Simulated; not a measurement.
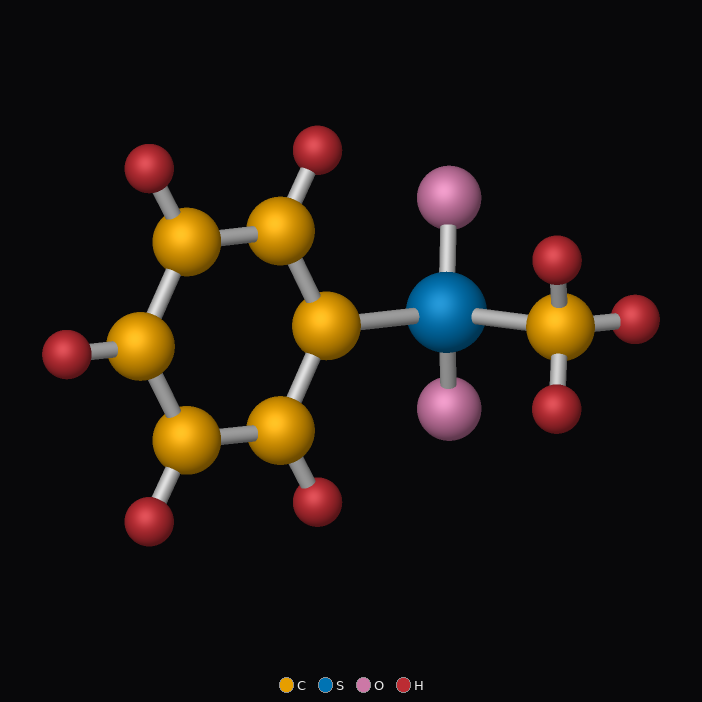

Figure made from data computed with an electronic-structure code.

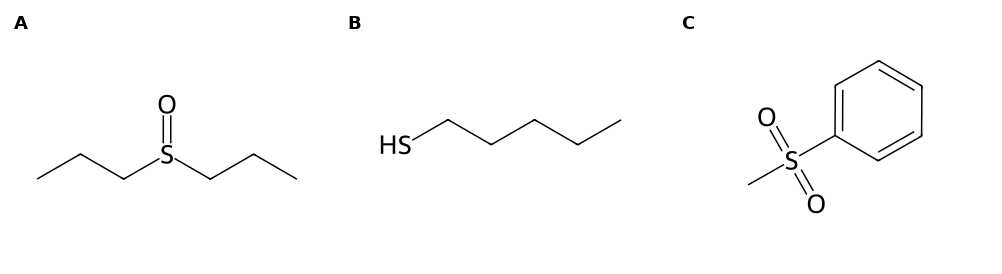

Question: The first picture shows one of the molecules drawn in the second. Which?

Answer: C, `CS(=O)(=O)c1ccccc1`.

Time and hardware: 3 timed runs behind this took 6 to 23 s of wall time each, on 2 to 4 threads of AMD EPYC 7R13, plus one NVIDIA H100 GPU for 2 of the runs. Shared hosts and GPUs; development build.
